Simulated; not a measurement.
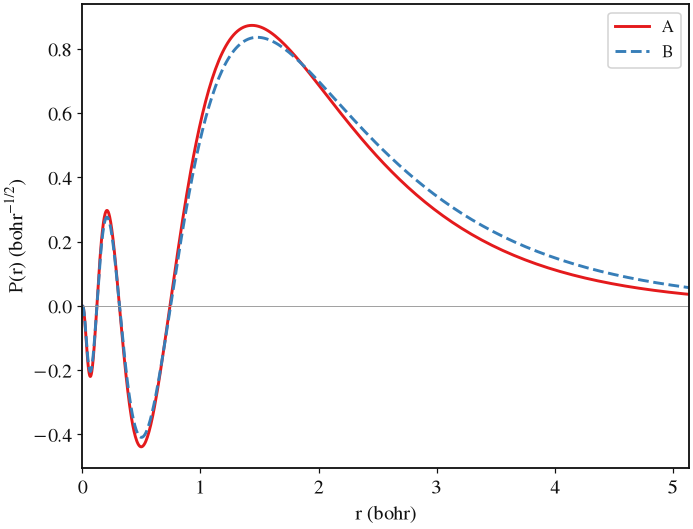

The neutral meitnerium atom was computed in two configurations: [Rn] 5f12 6d7 7s2 7p2; [Rn] 5f13 6d7 7s2 7p1. Theory: scalar-relativistic Kohn-Sham, LDA (Slater exchange, Perdew-Wang correlation), spin-unpolarised, spherical densities, point nucleus (computed with the in-house radial solver).

The plot shows P(r) = r R(r) of the 6d orbital in both runs (large components where relativistic).

Assign A and B.

Answer. A is [Rn] 5f12 6d7 7s2 7p2 (⟨r⟩ = 1.73 bohr, eigenvalue −14.2 eV); B is [Rn] 5f13 6d7 7s2 7p1 (⟨r⟩ = 1.84 bohr, eigenvalue −10.1 eV). The orbital is smaller where the other electrons screen the nucleus less.

Two timed runs behind this needed 0.29 s of wall time each, on one thread (processor not recorded).
